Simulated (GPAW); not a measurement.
## 1T-PtS2 monolayer: dipole along the normal against field, fitted and tested on a withheld row

System: 1T-PtS2 monolayer, 2 S and 1 Pt in the cell. Cell as run: a = 3.573, b = 3.573, c = 20.466 Å, angles 90.0, 90.0, 120.0°, 3 atoms. From the study “Screening of a field by 1T-PtS2 monolayer”.

Method: GPAW, PAW setups; layer in a repeated cell with vacuum, relaxation of atoms and in-plane cell; induced dipole against applied field (GPAW 26.7.0). Settings shared by all rows: cutoff 400 eV. The levels nearest the Fermi level on the mesh lie 1.79 eV apart, so the slab is gapped there: the smearing puts the Fermi level inside the gap, and from either face the ionisation energy is the work function plus 0.92 eV. Both are Kohn-Sham levels on the mesh, and semilocal gaps are too small, so the affinity tends to come out too large and the ionisation energy too small. The layer's cell and atoms come from the relaxation; spin-orbit coupling and temperature are left out.

The table, with one value held back:

```
field (V/Å)  dipole along the normal (e·Å)
       -0.2                        -0.0542
       -0.1                        -0.0271
      -0.05                        -0.0135
          0                        -0.0002
       0.05                              ?
        0.1                         0.0271
        0.2                         0.0542
        0.3                         0.0813
```

**Question.** What dipole along the normal should the row at field = 0.05 V/Å hold? Fit a suitable law to the other rows.

**Law.** In a weak field the induced dipole is proportional to the field, so the points should lie on a straight line whose intercept is the permanent dipole. In symbols, p = c0 + c1 F, with dipole along the normal in e·Å.

**Fit.** Least squares on 7 rows: the means are 0.0357143 for F and 0.00965714 for the value; the sums about the means are Sxx = 0.183571 and Sxy = 0.0497507. So c1 = Sxy/Sxx = 0.271016 and c0 = 0.00965714 − c1 × 0.0357143 = -2.1984e-5.

```
field (V/Å)  computed       fit  computed − fit
       -0.2   -0.0542  -0.05423         0.00003
       -0.1   -0.0271  -0.02712         0.00002
      -0.05   -0.0135  -0.01357         0.00007
          0   -0.0002  -0.00002        -0.00018
        0.1    0.0271   0.02708         0.00002
        0.2    0.0542   0.05418         0.00002
        0.3    0.0813   0.08128         0.00002
```

The slope, 0.271 e Å²/V, is the response of the cell; times 14.40 eV Å it is a polarisability volume α of 3.9 Å³. Over the cell's area of 11.06 Å², 4πα/A = 4.43 Å, which in a slab model is d (1 − 1/ε).

**Prediction.** At field = 0.05 V/Å the law predicts 0.01353 e·Å. The computed value is 0.0135 e·Å, within one unit of its last digit of the prediction. The row lies between fitted rows, so this is an interpolation. The miss is of the size of the rounding of the printed values.

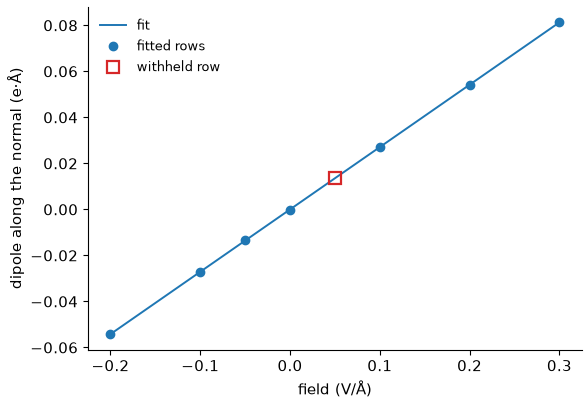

The rows, the fitted law and the withheld row.

Wall times in the study that this comes from, which may hold more runs than are used here (GPAW, whole script, PBE, PtS2, 3 atoms, k-mesh 9×9, cutoff 400 eV): 8 runs, 31 s to 2 min each, on 1 thread of Arm Neoverse V1, shared host.

[Logs are printed without paths, hosts, clocks, repeated set-up lines and the standing remarks that a program may print on its own settings, such as how far it seeks lower states.]

[Hosts, paths, dates, database ids (printed as entryN), source tags and the programs' standing remarks are cut or masked in the printed files.]
